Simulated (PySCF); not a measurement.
# Atomic calculation for F³⁺

F³⁺, configuration 1s2 2s2 2p2, multiplicity 3. Computed at this level: unrestricted B3LYP, Sapporo-DZP-2012, spin-free X2C-1e, Gaussian nucleus (PySCF).

Outcome:

| quantity | value |
| --- | --- |
| outcome | converged |
| total energy | −95.584790 hartree |
| ⟨S²⟩ | 2.004 |
| ⟨L²⟩ | 2.01 |
| SCF iterations | 5 |
| hardware | 1 thread of Arm Neoverse V2, 23 GiB of memory available, shared host |

What is odd here:

This input holds a deliberate oddity: grid misses charge; angular grid far too coarse. The program ran to the end. Its numbers are those of this setting; this run alone doesn't show how far the oddity moves them.

Input file:
```python
from pyscf import gto, scf, dft, mp, cc
import basis_set_exchange as bse
mol = gto.M(atom="F 0 0 0", charge=3, spin=2, symmetry="D2h",
            basis=gto.basis.parse(bse.get_basis("Sapporo-DZP-2012", elements=["F"], fmt="nwchem", header=False)),
            nucmod="G")
mf = dft.UKS(mol, xc="B3LYP").sfx2c1e()
mf.irrep_nelec = {'Ag': (2, 2), 'B1u': (1, 0), 'B2u': (1, 0)}
mf.kernel()
```

The script is an equivalent of what the driver set up; the driver started from orbitals of its own, so the log can be shorter than this script's would be, and it computed the properties (radii, ⟨L²⟩, response) afterwards. It also set what the script leaves out: ang = 6. It held the occupations shell by shell, which the script's counts by irreducible representation don't always enforce.

The run was one of a batch that the task file lists, launched with:
```bash
OMP_NUM_THREADS=1 python <driver script> TASK.json OUT
```

Log (extracts):
```
damping factor = 0
level_shift factor = 0
DIIS = <class 'pyscf.scf.diis.CDIIS'>
diis_start_cycle = 1
diis_space = 10
diis_damp = 0
SCF conv_tol = 1e-09
SCF conv_tol_grad = None
number electrons alpha = 4  beta = 2
XC functionals = B3LYP
    P. J. Stephens, F. J. Devlin, C. F. Chabalowski, and M. J. Frisch.,  J. Phys. Chem. 98, 11623 (1994)
cycle= 1 E= -95.5846295591685  delta_E= -0.00638  |g|= 0.0212  |ddm|= 0.0524
cycle= 2 E= -95.5847845841632  delta_E= -0.000155  |g|= 0.0038  |ddm|= 0.00787
cycle= 3 E= -95.5847898520463  delta_E= -5.27e-06  |g|= 9.91e-05  |ddm|= 0.00168
cycle= 4 E= -95.5847898549713  delta_E= -2.92e-09  |g|= 1.35e-05  |ddm|= 5.08e-05
cycle= 5 E= -95.5847898550098  delta_E= -3.85e-11  |g|= 1.67e-06  |ddm|= 7.21e-06
converged SCF energy = -95.5847898550098  <S^2> = 2.0040011  2S+1 = 3.0026662
```

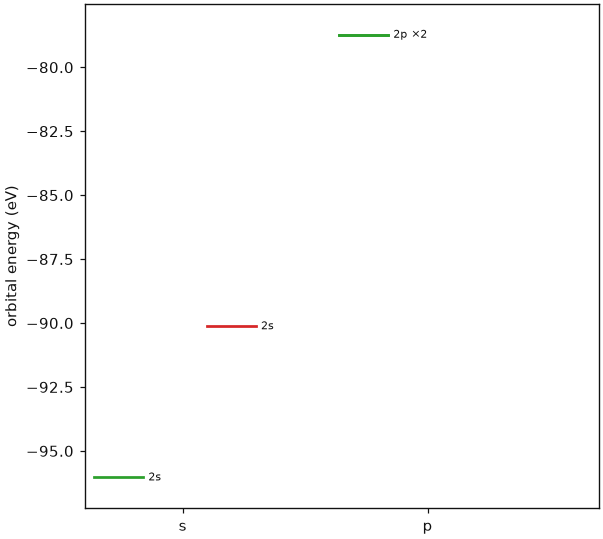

Fig. 1: Orbital energies of the mean field, from the top down to −96.0 eV, by angular momentum, α spin at the left of each column and β at the right; ×n counts the orbitals under one label. The highest filled orbital is 2p α at −78.7 eV, the lowest empty one p β at −68.7 eV.

Time and hardware: the PySCF run behind this took 0.02 s of wall time on one thread of Arm Neoverse V2. The machine was shared with other jobs. Work shared with other runs, such as the integrals, isn't counted.
